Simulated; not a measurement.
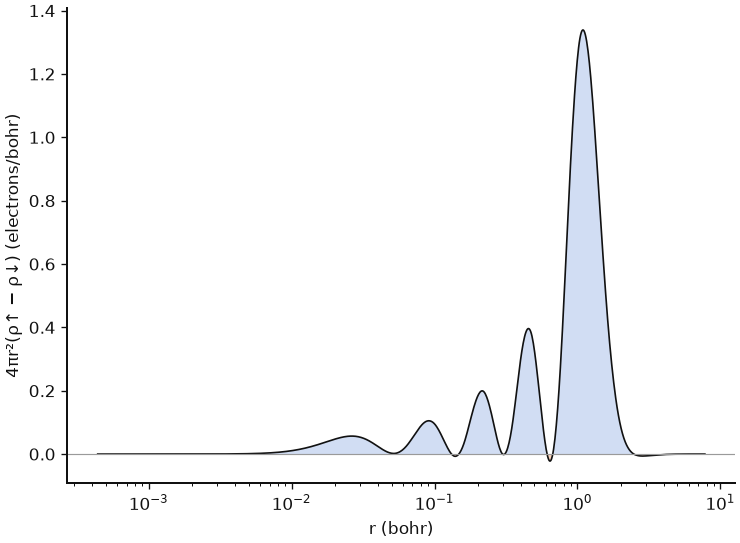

Fl³⁺ (Z = 114, 111 electrons) in the configuration [Xe] 4f14 5d10 5f14 6s2 6p5 6d10 7s2 (high spin). Level of theory: non-relativistic Kohn-Sham, PBE, spin-polarised, spherical densities, point nucleus. Computed with the in-house radial solver.

The plot shows the radial spin density.

Question: Describe it and give its main numbers.

Answer: The curve integrates to 1 unpaired electron, held by 6p (+1). Its largest value, 1.34 electrons/bohr, lies near r = 1.1 bohr. Regions of the opposite sign hold 0.0078 electrons in all, from the polarisation of filled shells. At the nucleus the spin density is 0.121 bohr⁻³.

Cost: the run behind this needed 0.28 s (wall time) on one thread (processor not recorded).
